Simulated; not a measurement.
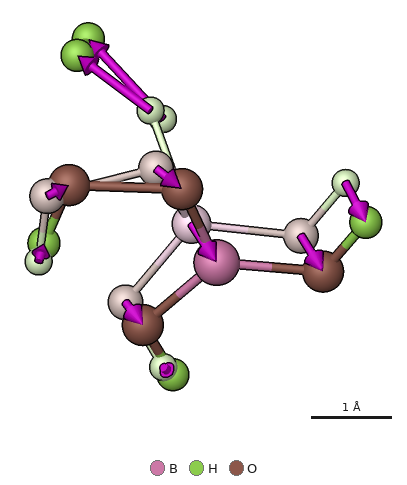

This is a relaxation of BH₅O₄ (started from a transition state, displaced along its imaginary mode). The starting structure is drawn faded, the final one solid; purple arrows show the displacements, at their true length. The two geometries are superimposed by the best rigid fit.

The picture is a ball-and-stick view, seen at a tilt.

The calculation used an electronic-structure code, RKS PBE0-D4/def2-TZVP.

Input
```yaml
crystal:
  periodic: [false, false, false]
  atoms:
    - {symbol: B, position_ang: [-0.217983, -0.191013, 0.124050]}
    - {symbol: H, position_ang: [-0.289652, 1.228808, 1.046442]}
    - {symbol: O, position_ang: [0.996749, -0.721420, 0.574365]}
    - {symbol: O, position_ang: [-1.368112, -0.846937, 0.581551]}
    - {symbol: H, position_ang: [-0.279865, 1.335443, 0.345384]}
    - {symbol: O, position_ang: [-0.238033, 0.535265, -1.066295]}
    - {symbol: O, position_ang: [1.090416, 0.727661, -1.604763]}
    - {symbol: H, position_ang: [0.919959, -1.633650, 0.861029]}
    - {symbol: H, position_ang: [-2.193588, -0.493516, 0.244578]}
    - {symbol: H, position_ang: [1.580008, 0.059260, -1.106440]}
basis:
  gaussian: {orbitals: def2-TZVP}
hamiltonian: {xc: pbe0, dispersion: d4}
relax: {f_tol: 0.005, max_steps: 200}
```

Atoms of which element are displaced furthest, and by how much?

Answer. Hydrogen: up to 1.44 Å, against 0.65 Å for boron.

Describe the change and its energy.

Answer. The largest move after the best rigid fit is that of H2, 1.44 Å. Largest moves by element: H 1.44 Å, B 0.65 Å, O 0.61 Å. Some distances before and after: B1–H2 1.695 → 3.676 Å, B1–H5 1.544 → 3.300 Å, H2–H5 0.709 → 0.747 Å, B1–O3 1.400 → 1.364 Å. Among the angles between lasting bonds that change: O3–B1–O4 115.5° → 122.1°, O6–O7–H10 100.4° → 103.2°, B1–O6–O7 112.0° → 114.5°. Among other motions, groups turn about B1–O3 by about 35°. The energy falls by 31.9 kcal/mol in 26 geometry steps. Largest force component: 3.1 eV/Å at the start, 0.0024 eV/Å at the end.

Cost: the PBE0-D4/def2-TZVP run behind this (10 atoms in its input) took 53 s on 4 threads (processor not recorded). The program was a development build.
